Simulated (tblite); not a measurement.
```xyz
18
charge 0, multiplicity 1
C     3.3594   -0.3408    1.2074
C     2.2199   -0.6632    0.4114
N     1.3038   -0.9387   -0.2221
B    -0.0458   -0.7136   -1.0330
O     0.2151    0.4202   -1.8587
C    -1.0872   -0.3585    0.1813
C    -2.4901   -0.1161   -0.3932
C    -3.4099    0.2313    0.6534
N    -4.1148    0.5035    1.5136
H     3.7213   -1.2351    1.7141
H     3.0839    0.4096    1.9487
H     4.1492    0.0555    0.5694
H    -0.2469   -1.7557   -1.5789
H     0.5374    0.1821   -2.7253
H    -0.7689    0.5436    0.7072
H    -1.1349   -1.1671    0.9138
H    -2.8510   -1.0145   -0.9009
H    -2.4492    0.6990   -1.1198
```

What structure does this define?

It has 18 atoms: 5 carbon, 9 hydrogen, 1 boron, 2 nitrogen and 1 oxygen (C5H9BN2O). SMILES: `CC#[N+][B@H-](O)CCC#N`. It has no ring. Among its groups: nitrile, B–H bond. This geometry has C1 symmetry. Coordination: 3 C tetrahedral; 2 C linear; 1 N bent; 1 B tetrahedral; 1 O bent.

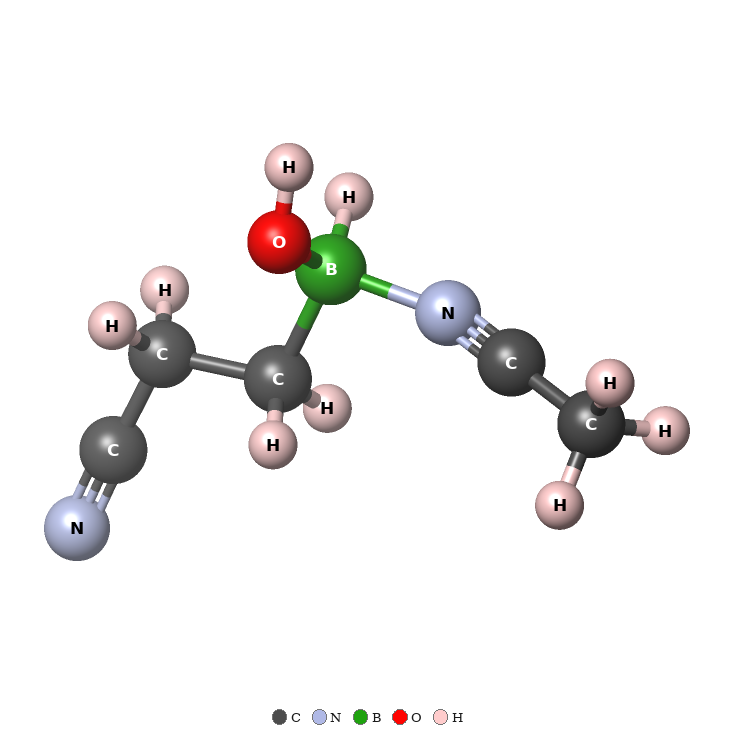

Figure made from data computed with tblite.

Run time: the GFN2-xTB harmonic vibrations run behind this (18 atoms in its input) took 0.94 s of wall time on one thread of Arm Neoverse N1, with a peak memory of 0.18 GiB. The host was shared with other jobs, which can slow a run.
